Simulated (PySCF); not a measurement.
AlH6O3 (charge +3): excited-state calculation

System: AlH6O3, charge +3.
Method: TDDFT CAM-B3LYP/def2-SVPD, vertical, gas phase, core orbitals frozen in the response (PySCF 2.14.0).

The geometry comes from this level: PBE0-D3(BJ)/def2-SVPD.

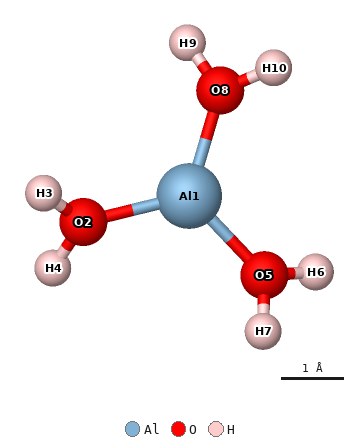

Fig. 1: The input geometry (ball-and-stick view, seen at an oblique angle; atoms are numbered from 1 in the order of the input). Sticks mark near contacts.

## Results in brief

| quantity | value |
| --- | --- |
| outcome | converged |
| total energy | −470.168336 hartree |
| HOMO | −29.76 eV |
| LUMO | −17.08 eV |
| mean polarisability | 24.76 a.u. |
| lowest singlet excitation | 8.62 eV |
| hardware | 1 CPU thread, shared host |
| wall time | 8.3 s |
| peak memory | 0.64 GiB |

## Input file
```
{"job": {"kind": "uv", "xc": "CAM-B3LYP", "basis": "def2-SVPD", "nstates": 6, "ntriplets": 2}, "charge": 3, "multiplicity": 1, "parts": [{"atoms": "0-0", "charge": 3, "multiplicity": 1}, {"atoms": "1-3", "charge": 0, "multiplicity": 1}, {"atoms": "4-6", "charge": 0, "multiplicity": 1}, {"atoms": "7-9", "charge": 0, "multiplicity": 1}]}
Al     0.300481     0.886594    -0.386193
O      0.599982    -0.429756    -1.569028
H      0.500470    -0.376801    -2.557002
H      0.898107    -1.356675    -1.367844
O     -0.411977     0.516035     1.218652
H     -0.245759     0.998584     2.071981
H     -1.046087    -0.218664     1.433158
O      0.696603     2.582589    -0.815886
H      1.433962     2.890534    -1.406801
H      0.222432     3.402096    -0.512155
```

The first line tells a small driver script what to run in PySCF; the rest is the geometry in Å.

Launched with:
```bash
OMP_NUM_THREADS=1 python <driver script> task.json out
```

## What the program printed
```
coarse grid: 8608 points
cycle   1  E = -470.0140923390  dE =  1.692e+00  |g| = 5.798e-01  |ddm| = 3.707e+00
cycle   2  E = -470.0435066182  dE = -2.941e-02  |g| = 5.113e-01  |ddm| = 1.364e+00
cycle   3  E = -470.0878466167  dE = -4.434e-02  |g| = 9.445e-02  |ddm| = 4.986e-01
cycle   4  E = -470.0893990828  dE = -1.552e-03  |g| = 6.379e-03  |ddm| = 1.405e-01
cycle   5  E = -470.0894092506  dE = -1.017e-05  |g| = 1.255e-03  |ddm| = 1.484e-02
cycle   6  E = -470.0894097031  dE = -4.526e-07  |g| = 2.903e-04  |ddm| = 3.987e-03
final grid: 77752 points
cycle   7  E = -470.1683341905  dE = -2.503e-05  |g| = 2.536e-03  |ddm| = 3.382e-02
cycle   8  E = -470.1683341945  dE = -3.977e-09  |g| = 2.781e-03  |ddm| = 4.676e-03
cycle   9  E = -470.1683354993  dE = -1.305e-06  |g| = 1.430e-04  |ddm| = 2.060e-03
cycle  10  E = -470.1683355081  dE = -8.805e-09  |g| = 2.003e-05  |ddm| = 4.100e-04
cycle  11  E = -470.1683355083  dE = -1.994e-10  |g| = 8.852e-06  |ddm| = 6.386e-05
converged SCF energy = -470.1683355083

Static polarisability (au): isotropic 24.757, principal 19.836 27.170 27.264

Singlet excitations
state   eV       nm        f      main configurations
  1   8.6150    143.9   0.00927   H->L 0.96
  2   8.6295    143.7   0.01059   H-1->L 0.96
  3   8.8571    140.0   0.05311   H-2->L 0.97
  4  10.2959    120.4   0.04485   H-1->L+1 0.93
  5  10.3176    120.2   0.05082   H->L+1 0.94
  6  10.4895    118.2   0.00182   H-2->L+1 0.95

Triplet excitations (Tamm-Dancoff, eV): 8.1421 8.1521

== part 2 alone, relaxed ==
coarse grid: 2328 points
cycle   1  E = -76.2692708270  dE = -5.092e-02  |g| = 5.877e-01  |ddm| = 1.358e+00
cycle   2  E = -76.2300559961  dE =  3.921e-02  |g| = 7.635e-01  |ddm| = 7.557e-01
cycle   3  E = -76.3359705894  dE = -1.059e-01  |g| = 2.723e-02  |ddm| = 4.088e-01
cycle   4  E = -76.3361014131  dE = -1.308e-04  |g| = 3.153e-03  |ddm| = 1.904e-02
cycle   5  E = -76.3361038719  dE = -2.459e-06  |g| = 6.737e-04  |ddm| = 4.565e-03
final grid: 21952 points
cycle   6  E = -76.3523686672  dE = -7.334e-06  |g| = 6.596e-04  |ddm| = 7.354e-03
cycle   7  E = -76.3523687736  dE = -1.064e-07  |g| = 4.547e-04  |ddm| = 7.135e-04
cycle   8  E = -76.3523688062  dE = -3.256e-08  |g| = 2.002e-04  |ddm| = 3.691e-04
cycle   9  E = -76.3523688148  dE = -8.603e-09  |g| = 1.202e-05  |ddm| = 1.220e-04
cycle  10  E = -76.3523688148  dE = -8.875e-11  |g| = 2.357e-06  |ddm| = 1.879e-05
converged SCF energy = -76.3523688148

Static polarisability (au): isotropic 9.514, principal 9.080 9.444 10.018

Singlet excitations
state   eV       nm        f      main configurations
  1   7.5296    164.7   0.05284   H->L 0.99
  2   9.3566    132.5   0.00000   H->L+1 0.95
  3   9.6160    128.9   0.09704   H-1->L 0.96
  4  10.8307    114.5   0.00524   H->L+3 0.98
  5  11.2769    109.9   0.00127   H->L+2 0.90
  6  11.4798    108.0   0.01323   H-1->L+1 0.97

Triplet excitations (Tamm-Dancoff, eV): 7.0536 9.0547
```

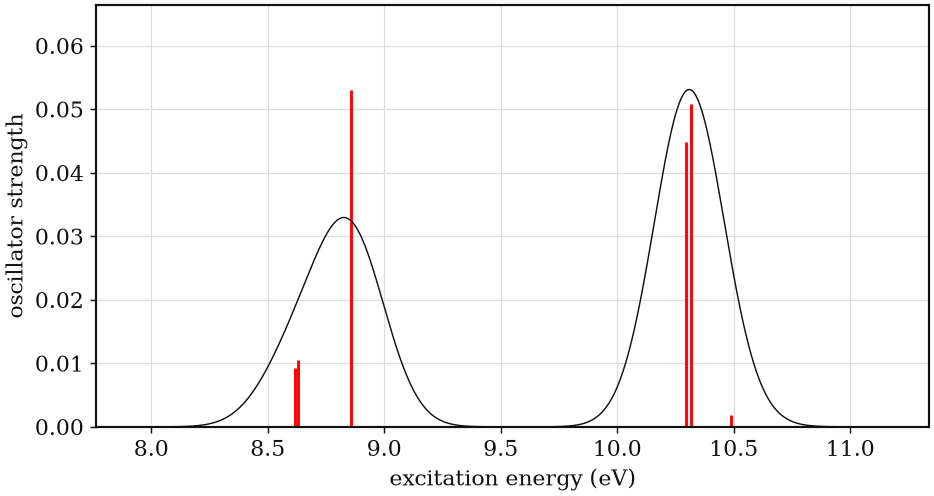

Fig. 2: Computed excitations as sticks (degenerate states added up, dark ones marked on the axis), with a Gaussian envelope of 0.35 eV full width at half maximum, scaled to the tallest. Of the 6 states the lowest lies at 8.62 eV (f = 0.009); the strongest line is at 8.86 eV, or 140 nm (f = 0.053).

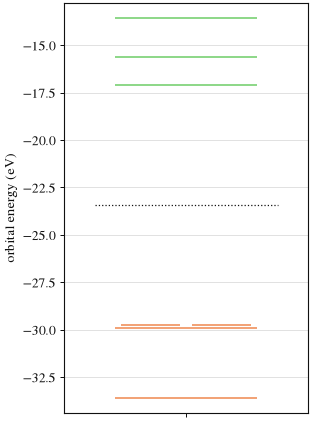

Fig. 3: Orbital energies near the frontier; the dotted line parts filled from empty levels, and levels within 0.02 eV of each other stand side by side. Highest filled −29.76 eV, lowest empty −17.08 eV, 12.68 eV apart.

Hardware: one thread of Arm Neoverse V2. The machine was shared with other jobs.
